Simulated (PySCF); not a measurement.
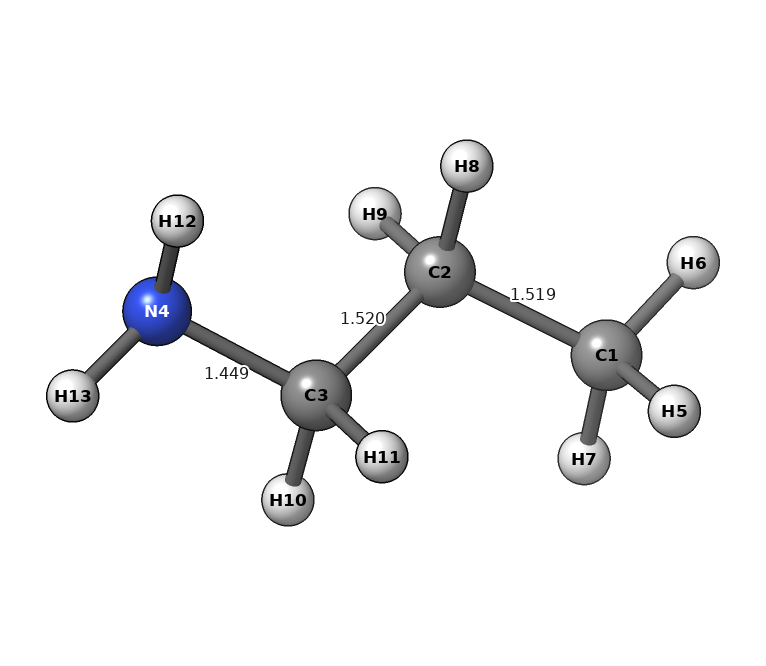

Bond lengths are marked in Å; every bond is drawn as one stick. The computed structure is the end point of a PBE0-D3(BJ)/def2-SVP optimisation. No frequency run is at hand to confirm it as a minimum.

### Assign a bond order to each marked bond.

C1–C2 single; C2–C3 single; C3–N4 single.

### Give the structure as SMILES.

CCCN

Run time: the PBE0-D3(BJ)/def2-SVP geometry optimisation behind this (13 atoms in its input) took 22 s of wall time on one thread of Arm Neoverse V1, with a peak memory of 0.41 GiB. The host was shared with other jobs, which can slow a run.
